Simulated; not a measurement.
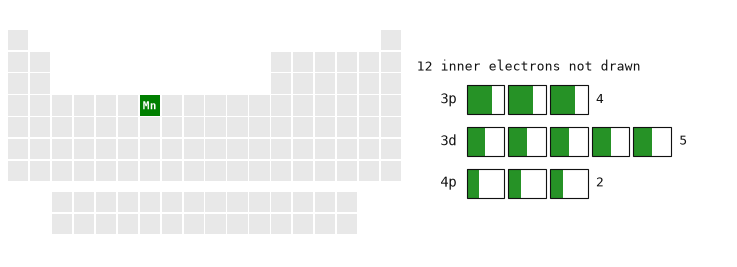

*Left, the place of manganese in the periodic table; right, the outer shells as the input fills them: a box for each of the 2l + 1 orbitals, shaded by the share of the shell that is filled, with the electron count at the right.*

Run report: Mn²⁺, atomic calculation

System: the manganese ion Mn²⁺ in the configuration [Ne] 3s2 3p4 3d5 4p2.
Method: scalar-relativistic Kohn-Sham, r2SCAN, spin-unpolarised, spherical densities, finite nucleus (the in-house radial solver).

### Summary

- outcome: converged
- total energy: −1152.6512 hartree
- kinetic energy: 1165.4593 hartree
- electron–nucleus energy: −2722.0719 hartree
- Hartree energy: 454.422837 hartree
- exchange–correlation energy: −50.461393 hartree
- radius at density 0.001 e/bohr³: 4.18 bohr
- SCF iterations: 12
- hardware: 1 thread of Arm Neoverse N1, 69 GiB of memory available, shared host

### Input
```
Z 25
configuration [Ne] 3s2 3p4 3d5 4p2
relativity scalar-relativistic
functional r2scan,r2scan
spin unpolarised
nucleus finite rms 3.7057 fm
c 137.035999084
```

Energies in input and log are in hartree, lengths in bohr (the nuclear radius in fm).

Launched within a batch (the task file carries these settings):
```bash
python <driver script> task.json out
```

### Output
```
1s      1   2.0000        -238.83955950
2s      1   2.0000         -29.19545839
2p      1   6.0000         -24.92695619
3s      1   2.0000          -4.61105795
3p      1   4.0000          -3.39428206
3d      1   5.0000          -1.49405000
4p      1   2.0000          -0.67808233
Etot -1152.6511505504413
Ekin 1165.4592644515658
Encl -2722.0718589457883
Eh 454.4228368983478
Exc -50.461392954566705
err 1.4174468578808035e-06
it 12
```

### Slater integrals of the outer shells (hartree)

| integral | value |
| --- | --- |
| F0(4p,4p) | 0.3313 |
| F2(4p,4p) | 0.1781 |
| F0(4p,3d) | 0.4213 |
| F2(4p,3d) | 0.1003 |
| G1(4p,3d) | 0.0373 |
| G3(4p,3d) | 0.0334 |
| F0(4p,3p) | 0.4263 |
| F2(4p,3p) | 0.0889 |
| G0(4p,3p) | 0.0220 |
| G2(4p,3p) | 0.0259 |
| F0(4p,3s) | 0.4278 |
| G1(4p,3s) | 0.0257 |
| F0(3d,3d) | 0.9336 |
| F2(3d,3d) | 0.4440 |
| F4(3d,3d) | 0.2788 |
| F0(3d,3p) | 0.9789 |
| F2(3d,3p) | 0.4724 |
| G1(3d,3p) | 0.5825 |
| G3(3d,3p) | 0.3573 |
| F0(3d,3s) | 0.9990 |

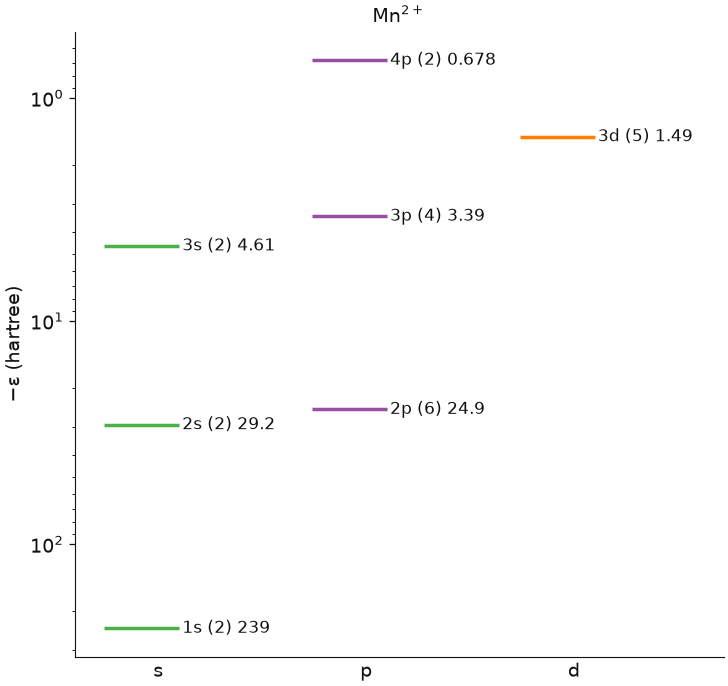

*All occupied levels, on a logarithmic scale of binding energy, are drawn (occupations in brackets).*

The highest occupied level is 4p at −0.678 hartree. The highest 3 occupied levels, from the top down, are 4p (−0.678 hartree), 3d (−1.49 hartree), 3p (−3.39 hartree).

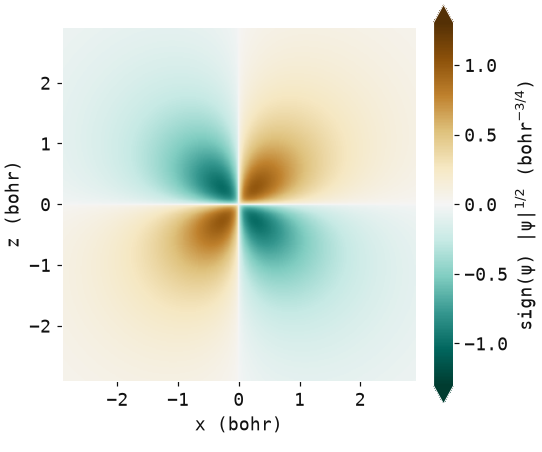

*One occupied orbital is shown. In the xz plane through the nucleus, the colour gives the signed square root of ψ. The radial function comes from the spherical calculation and is multiplied by a real spherical harmonic; the overall sign is chosen so that the largest lobe of P(r) is positive; at the scalar-relativistic level it is the large component.*

It is 3d(xz). It has the nodal planes xy and yz and no radial node. The maximum of P² lies at 0.722 bohr, ⟨r⟩ = 0.983 bohr, 90 % of the charge lies within 1.62 bohr, and the eigenvalue is −40.7 eV, with 5 electrons in the shell.

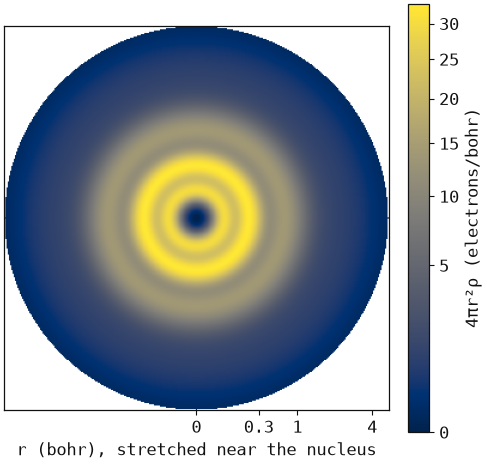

*The radial density 4πr²ρ as a disc about the nucleus, with the radius drawn as r to the power 0.4.*

There are 3 maxima, at r = 0.0422, 0.196 and 0.711 bohr, parted by minima at 0.0939 and 0.480 bohr, inside which lie 2.1 and 10.8 electrons. The configuration has 4 principal shells, so not every shell has a maximum of its own.

The run behind this took 0.1 s (wall time) on one thread of Arm Neoverse N1. The machine was shared, so the time is rough.
